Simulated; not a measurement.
# Electron bands of 1T-SnSSe monolayer

1T-SnSSe monolayer, with a = 3.746 Å in the plane. The bands below were computed with PBE (a plane-wave cutoff of 420 eV and 12 × 12 × 1 k-points). Zero is the top of the valence band.

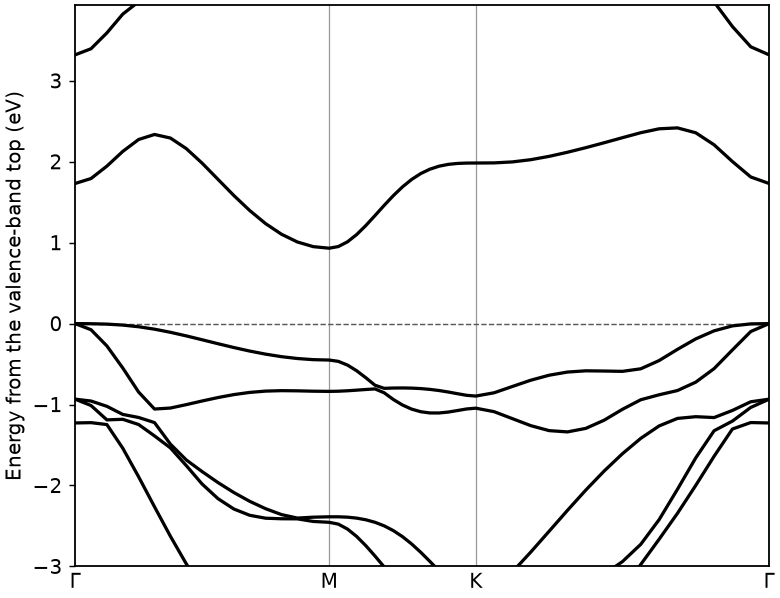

Along this path the valence-band top lies at Γ and the conduction-band bottom at M. The gap between them is 0.93 eV and indirect; the smallest vertical gap is 1.38 eV, at M. Gaps from PBE tend to fall short of measured ones, often by a third or more. Spin–orbit coupling is left out.

| point | highest filled (eV) | lowest empty (eV) | difference (eV) |
| --- | --- | --- | --- |
| Γ | 0.00 | 1.73 | 1.73 |
| M | −0.45 | 0.93 | 1.38 |
| K | −0.90 | 1.98 | 2.88 |

Run time: 18 s on 2 threads of Arm Neoverse V1, shared host (SCF, bands and DOS, PBE-D3(BJ), SnSeS, 3 atoms, k-mesh 12×12×1, cutoff 420 eV).
